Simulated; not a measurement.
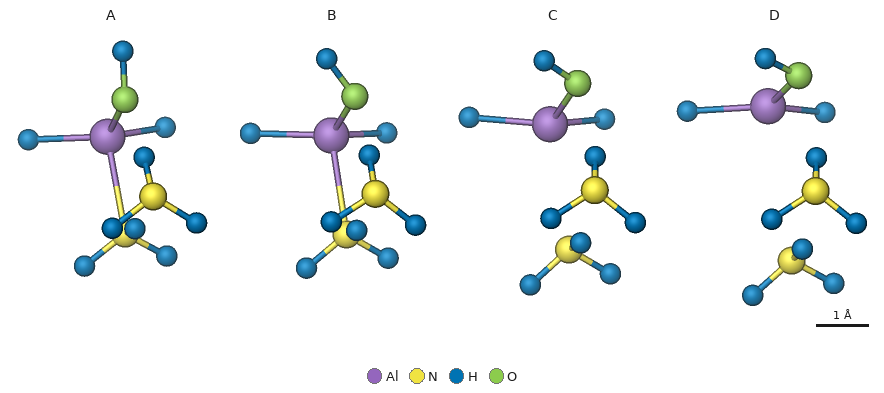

4 geometries from one relaxation of AlN₂H₉O, in shuffled order. Style: ball-and-stick. Shown from a free direction.

The run was meant to prepare an end point of a later path (reaction) calculation, from a guessed geometry; whether the relaxed structure still is that end point isn't judged here.

These are results of an electronic-structure code, RKS PBE0-D4/def2-SVP, not measurements. Set-up: no spin polarisation; force threshold 0.03 eV/Å; at most 50 steps.

**Put them in the order of the run, from the start to the converged end.**

D, C, B, A. They are steps 0, 2, 5, 13, at +26.3 kcal/mol, +14.1 kcal/mol, +1.22 kcal/mol relative to the last. The Al atom moves most after the best rigid fit: 0.63 Å. Largest moves by element: Al 0.63 Å, H 0.61 Å, O 0.54 Å, N 0.54 Å. Among the contacts that change: Al–N 3.197 → 2.040 Å, Al–O 1.814 → 1.762 Å, Al–H 1.579 → 1.605 Å, H–N 1.021 → 1.036 Å. New bonds form, among them: Al–N (3.20 → 2.04 Å). Bond angles that change, for instance: H–Al–H 126.2° → 118.9°, Al–O–H 117.9° → 123.6°, H–N–H 108.9° → 112.8°. Among other motions, groups turn about Al–O by about 80°. After 12 accepted moves (13 points after the start) the energy has fallen by 26.3 kcal/mol. The largest force component goes from 1.4 to 0.013 eV/Å. The line search rejected the trial step at point 6 of the run, counted from 0. The run took 20 s on 2 threads of Intel(R) Xeon(R) 6975P-C (Granite Rapids) (shared host), peak memory 0.23 GiB.
